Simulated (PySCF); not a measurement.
## Electronic structure of B3H12P3 ((H2B-mu-PH2)3) in real space

```yaml
atoms:
  - { symbol: B, position_ang: [-1.8769, 0.3566, -0.3800] }
  - { symbol: H, position_ang: [-2.3757, -0.4546, 0.3805] }
  - { symbol: H, position_ang: [-2.6769, 1.0088, -1.0204] }
  - { symbol: P, position_ang: [-0.7596, 1.4961, 0.7276] }
  - { symbol: B, position_ang: [0.7224, 0.6761, 1.6784] }
  - { symbol: H, position_ang: [1.4163, 1.5138, 2.2195] }
  - { symbol: H, position_ang: [0.2212, -0.1357, 2.4362] }
  - { symbol: P, position_ang: [1.7426, -0.3650, 0.3935] }
  - { symbol: B, position_ang: [0.7759, -1.6251, -0.7258] }
  - { symbol: H, position_ang: [1.5017, -2.1170, -1.5669] }
  - { symbol: H, position_ang: [0.2690, -2.4251, 0.0406] }
  - { symbol: P, position_ang: [-0.7049, -0.6683, -1.5420] }
  - { symbol: H, position_ang: [-0.3067, 2.6155, -0.0193] }
  - { symbol: H, position_ang: [-1.5842, 2.1623, 1.6646] }
  - { symbol: H, position_ang: [2.7608, -1.0633, 1.0845] }
  - { symbol: H, position_ang: [2.5462, 0.4890, -0.4069] }
  - { symbol: H, position_ang: [-0.2379, 0.1415, -2.6106] }
  - { symbol: H, position_ang: [-1.4898, -1.5887, -2.2759] }
```

Geometry: PBE0-D3(BJ)/def2-SVP.

The calculation used CAM-B3LYP/def2-SVPD, SCF density, gas phase in PySCF 2.14.0.

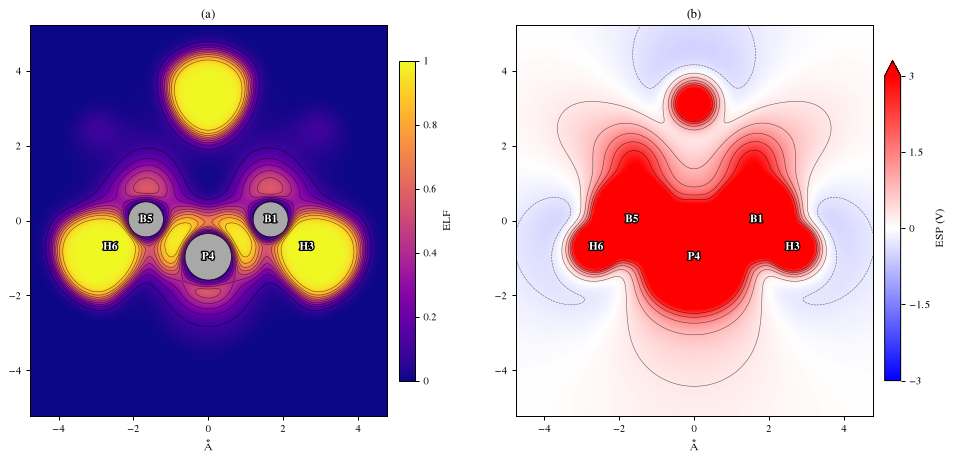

Figure 1. (a) electron localisation function; (b) electrostatic potential on the plane of atoms B1, P4 and B5. Grey discs cover the atomic cores in the ELF map.

**What does the map show?**

- The plane passes through B, H and P nuclei.
- B–P (1.94 Å): the ELF peaks at about 1 between the atoms; a covalent bond.
- B–H (1.21 Å): the ELF climbs to about 1 towards the hydrogen, as it does in any bond to H; an ordinary covalent bond to hydrogen.
- In this plane, outside the dense part of the molecule, the potential is most negative (−0.5 V) near H11, which lies off the plane.

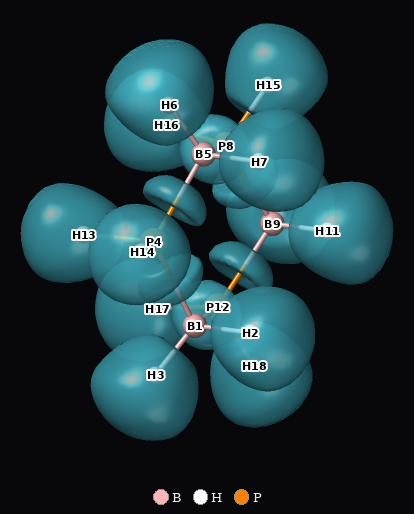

Figure 2. Isosurface of the electron localisation function at 0.8 (cyan), seen at an oblique angle. Only the valence region is drawn (cores and ρ < 0.01 e/Å³ removed).

**What do the ELF domains correspond to?**

The surface consists of six regions between bonded B–P atoms (shared pairs) and twelve regions around hydrogen nuclei.

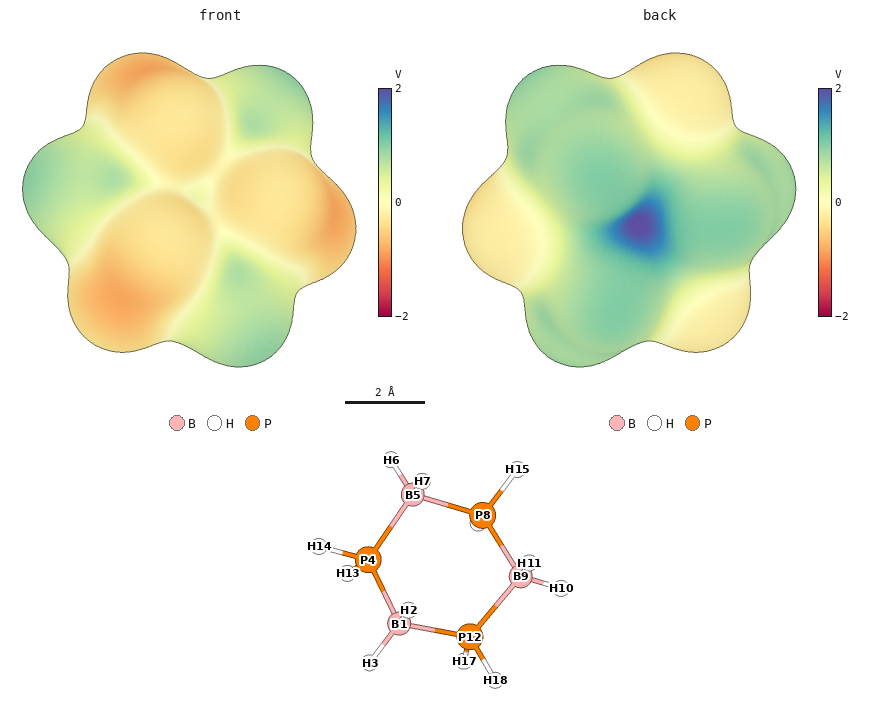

Figure 3. The electrostatic potential painted on the density surface at 0.002 e/bohr³, seen from the front and from behind; red is negative and blue positive. The bare structure is drawn below in the same view.

**Describe the electrostatic potential map.**

The most negative region (about −0.8 V) lies over H2, the most positive (about +1.9 V) over P4, P8 and P12.

**How polar is the molecule by this calculation?**

Its dipole moment is 2.42 D.

Cost: the TDDFT CAM-B3LYP/def2-SVPD run behind this (18 atoms in its input) took 2.6 min of wall time on one thread of Arm Neoverse V1, with a peak memory of 1.4 GiB. The host was shared, so the time is rough.
